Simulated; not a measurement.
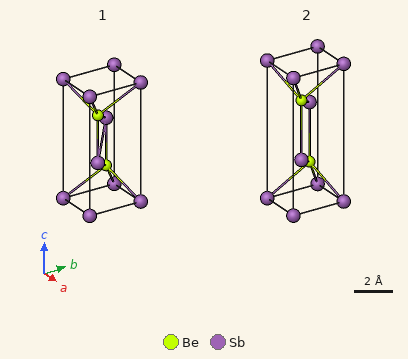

Two geometries of crystalline Be2Sb3 (built on the A-type sesquioxide_164 type) (coarse preliminary run), drawn at one scale. One is the start of a relaxation, the other its converged end. Style: ball-and-stick. Shown: the cell of the calculation, slightly off an axis.

All numbers below come from an electronic-structure code, DFT PBE, scalar-relativistic, plane waves, PAW. Set-up: plane-wave cutoff 420 eV; k-point mesh 6 × 6 × 4; occupations gaussian; smearing width 0.1 eV; no spin polarisation; cell and atoms relaxed; force threshold 0.04 eV/Å; at most 70 steps.

Which one is relaxed?

Structure 2 is the relaxed one. Case: A-type sesquioxide type (P-3m1, No. 164). After 5 accepted moves (6 points after the start) the energy has fallen by 0.770 eV per cell of the calculation. Largest force component: 1.4 eV/Å at the start, 0.0046 eV/Å at the end. The pressure goes from 9.01 to 0.06 GPa. The SCF was repeated once at an unchanged geometry on a basis and grid sized afresh for the cell, which shifted the energy by 12.7 meV per cell of the calculation at most. The largest moves relative to the cell, 0.20 Å, are those of Sb atoms. By element the largest moves are Sb 0.20 Å, Be 0.05 Å. Cell: a = b 4.154 → 4.100 Å (−1.3 %), c 6.463 → 7.471 Å (+15.6 %). Volume +12.6 %. Near-neighbour distances that change, for instance: Be–Sb 2.585 → 3.232 Å, Sb–Sb 3.044 → 3.490 Å, Be–Sb 2.874 → 2.965 Å, Be–Sb 2.501 → 2.460 Å. The space group stays P-3m1 (No. 164). Cost: 46 s on 1 thread of Intel(R) Xeon(R) Platinum 8259CL CPU @ 2.50GHz (Skylake/Cascade Lake), on a shared host, peak memory 0.46 GiB.
